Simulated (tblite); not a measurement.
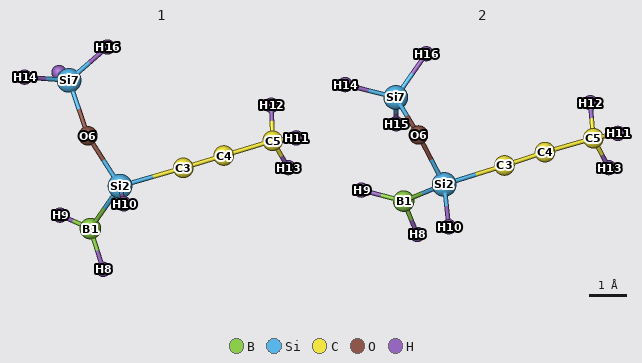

Two geometries of C₃H₉BOSi₂, drawn at one scale. One is the start of a relaxation, the other its converged end. Style: ball-and-stick. Shown at a tilt.

These are results of GFN2-xTB geometry optimisation, gas phase (tblite), not measurements. 

Question: Which geometry has the lower energy?

Answer: Structure 1 is the relaxed one. The atom that moves furthest after the best rigid fit is H15 (1.46 Å). Largest moves by element: H 1.46 Å, O 0.87 Å, B 0.78 Å, Si 0.52 Å, C 0.15 Å. Near-neighbour distances that change, for instance: Si2–Si7 2.748 → 3.204 Å, O6–Si7 1.695 → 1.610 Å, Si2–O6 1.709 → 1.643 Å, Si2–C3 1.828 → 1.862 Å. Among the angles between lasting bonds that change: Si2–O6–Si7 107.7° → 160.0°, O6–Si2–H10 112.3° → 100.8°, B1–Si2–H10 110.2° → 119.2°. Among other motions, groups turn about Si2–O6 by about 50°, O6–Si7 by about 40°. After 167 geometry steps the energy has fallen by 99.8 kJ/mol.

The GFN2-xTB geometry optimisation behind this (16 atoms in its input) needed 2.1 s of wall time on one thread of Arm Neoverse N1, with a peak memory of 0.18 GiB. The host was shared, so the time is rough.
